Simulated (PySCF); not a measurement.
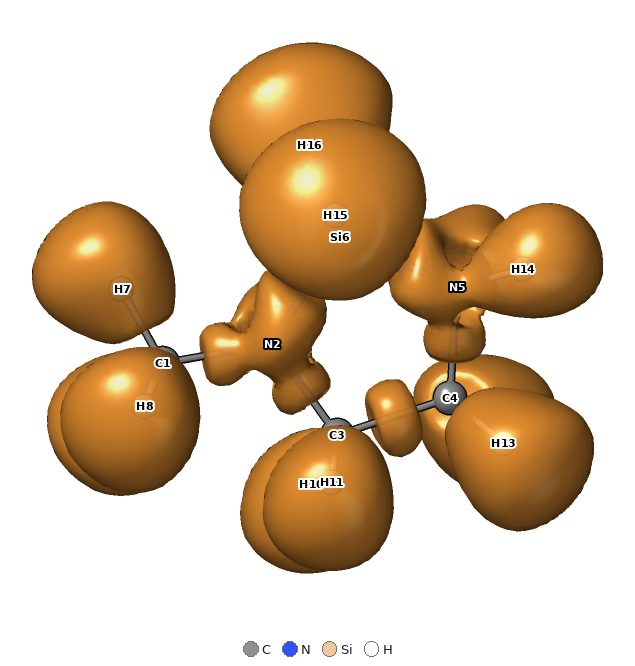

Figure 1: C$_{3}$H$_{10}$N$_{2}$Si (SMILES CN1CCN[SiH2]1). Isosurface of the electron localisation function at 0.75 (orange), seen at a tilt. Core shells and regions of very low density are left out.

Geometry: GFN2-xTB, coordinate held.

Level of theory: PBE0/pcSseg-1, SCF density, gas phase, non-relativistic in PySCF.

The calculation's input:

```
{"job": {"kind": "nmr", "xc": "PBE0", "basis": "pcSseg-1", "every": 1, "pop": false}, "charge": 0, "multiplicity": 1}
C      1.997679    -0.156219     0.591126
N      0.594091     0.011170     0.365006
C     -0.045730    -1.036357    -0.389759
C     -1.544506    -0.707209    -0.462635
N     -1.759640     0.675141    -0.055165
Si    -0.274578     1.486312     0.285860
H      2.359011     0.670648     1.197633
H      2.570704    -0.178870    -0.346516
H      2.187153    -1.093829     1.124190
H      0.120285    -2.002111     0.102519
H      0.383267    -1.104823    -1.402886
H     -2.101978    -1.354857     0.225073
H     -1.922495    -0.890965    -1.472082
H     -2.439012     1.136431    -0.636756
H      0.161586     2.443395    -0.747542
H     -0.307812     2.107843     1.606671
```

Command:

```sh
OMP_NUM_THREADS=1 python ens_run.py task.json out
```

**What do the ELF domains correspond to?**

The surface consists of one region between bonded C–C atoms (shared pairs), nine regions around hydrogen nuclei, one region on N in which the atom's valence shell and bonds are merged and one joined region spread over several atoms (H, N), in which their bonds and any lone pairs are merged.

Values along some short contacts:
C–N (1.43 Å): the ELF peaks at about 0.95 between the atoms: localised, covalent bonding. C–C (1.54 Å): the ELF peaks at about 0.95 between the atoms (a shared electron pair).

The PBE0/pcSseg-1 NMR shielding run behind this (16 atoms in its input) took 18 s of wall time on one thread of Arm Neoverse V2, with a peak memory of 0.72 GiB. The host was shared with other jobs.
